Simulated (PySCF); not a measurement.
# C4H3F3: what the fields show

Input

```
{"job": {"kind": "nmr", "xc": "PBE0", "basis": "pcSseg-1", "pop": false}, "charge": 0, "multiplicity": 1}
C      2.260575     0.537621     0.223167
C      1.187129     0.073980    -0.082478
C     -0.094824    -0.483279    -0.490470
F     -0.109045    -1.848133    -0.328155
C     -1.297462     0.089441     0.291413
F     -2.129174     0.717640    -0.562787
F     -0.923280     0.972888     1.227858
H      3.211425     0.951327     0.506725
H     -0.271819    -0.264442    -1.557795
H     -1.833526    -0.747043     0.772522
```

Command:

```sh
OMP_NUM_THREADS=1 python ens_run.py task.json out
```

Geometry: PBE0-D3(BJ)/def2-SVP.

Theory: PBE0/pcSseg-1, SCF density, gas phase, non-relativistic in PySCF.

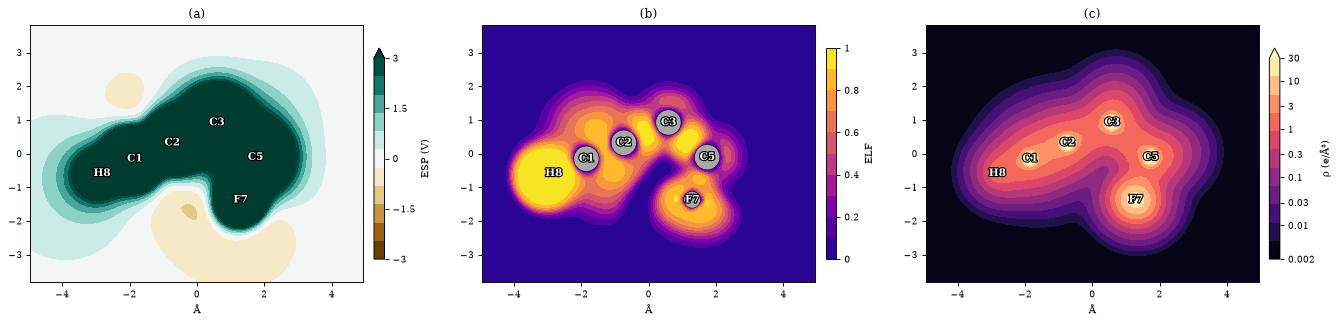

Figure 1. (a) molecular electrostatic potential; (b) ELF; (c) total electron density on the plane of atoms C3, C5 and F7. Grey discs cover the atomic cores in the ELF map.

Question: Describe what can be read from this map.

Answer:
- The section cuts through C, F and H sites.
- C–C (1.21 Å): ρ at the midpoint is about 2.7 e/Å³; the ELF peaks at about 0.85 between the atoms; a multiple bond.
- C–F (1.34 Å): ρ is about 2.3 e/Å³ halfway; the ELF peaks at about 0.85 between the atoms; a shared but strongly polarised pair.
- C–H (1.08 Å): ρ at the midpoint is about 2.1 e/Å³; the ELF climbs to about 1 towards the hydrogen, as it does in any bond to H (an ordinary covalent bond to hydrogen).
- The ELF also peaks beside F7, away from the bonds: lone-pair regions.
- In this plane, outside the dense part of the molecule, the potential is most negative (−0.9 V) near F7.

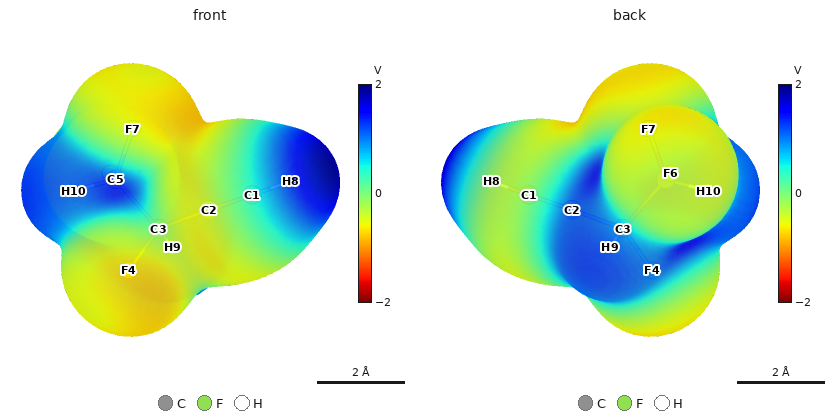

Figure 2. The molecular electrostatic potential painted on the density surface at 0.002 e/bohr³, seen from the front and from behind; red is negative and blue positive.

Question: Describe the electrostatic potential map.

Answer: The most negative region (about −0.8 V, or −18 kcal/mol for a unit charge) lies over C1, C2, F4 and F7, the most positive (about +1.9 V, or +44 kcal/mol for a unit charge) over H8.

Question: What dipole moment does the calculation give?

Answer: Its dipole moment is 0.84 D.

Time and hardware: the PBE0/pcSseg-1 NMR shielding run behind this (10 atoms in its input) took 44 s of wall time on one thread of Intel Xeon at 2.5 GHz, with a peak memory of 0.65 GiB. The host was shared with other jobs.
